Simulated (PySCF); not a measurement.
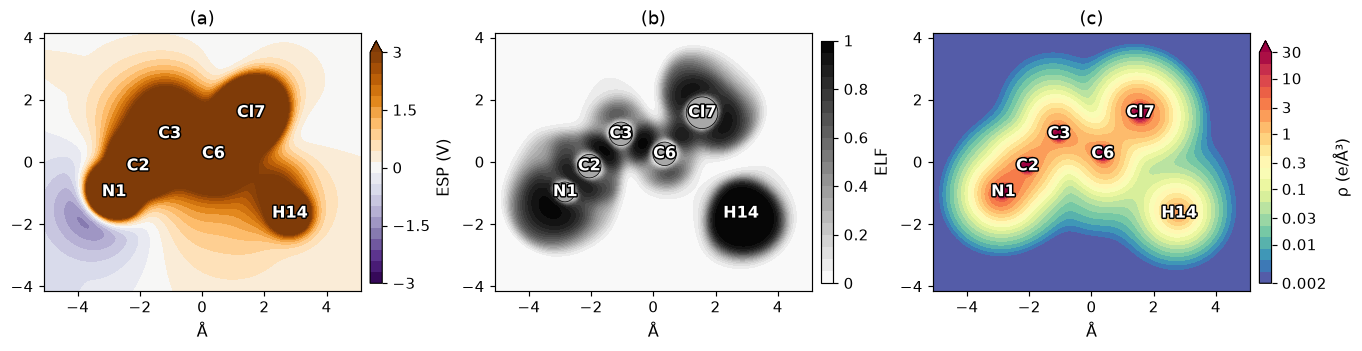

Figure. C5H7ClN2Si. (a) electrostatic potential; (b) ELF; (c) total electron density on the plane of atoms C2, C3 and C6. Grey discs cover the atomic cores in the ELF map.

Geometry: GFN2-xTB.

Level of theory: PySCF 2.14.0, CAM-B3LYP/def2-SVPD, SCF density, gas phase.

```xyz
16

N     2.4164    2.0577   -0.9155
C     2.0964    0.9979   -0.6383
C     1.6662   -0.3427   -0.2917
C     2.1165   -0.6463    1.0539
N     2.4645   -0.8765    2.1157
C     0.1274   -0.4440   -0.4031
Cl   -0.3269   -2.1638   -0.1523
C    -0.6043    0.4370    0.5847
Si   -2.4981    0.1668    0.5542
H     2.1389   -1.0533   -0.9837
H    -0.1669   -0.2027   -1.4285
H    -0.2245    0.2485    1.5906
H    -0.3685    1.4767    0.3468
H    -2.9062    0.0490   -0.8466
H    -2.8359   -1.0401    1.3013
H    -3.1026    1.3447    1.1711
```

**What does the map show?**

- The section cuts through N, C, Cl and H sites.
- C–N (1.14 Å): ρ at the midpoint is about 3.6 e/Å³; the ELF peaks at about 0.90 between the atoms; a short, multiple covalent bond.
- C–C (1.45 Å): ρ is about 1.8 e/Å³ halfway; the ELF peaks at about 0.95 between the atoms, as expected for a covalent bond.
- C–Cl (1.80 Å): the density is about 1.3 e/Å³ at the midpoint; the ELF peaks at about 0.90 between the atoms (a covalent bond).
- The ELF also peaks beside N1 and Cl7, away from the bonds: lone-pair regions.
- Outside the dense part of the molecule the potential is most negative (−1.6 V) near N1.

Run time: the TDDFT CAM-B3LYP/def2-SVPD run behind this (16 atoms in its input) took 2.7 min (wall time) on one thread of Arm Neoverse N1, with a peak memory of 1.2 GiB. The host was shared with other jobs, which can slow a run.
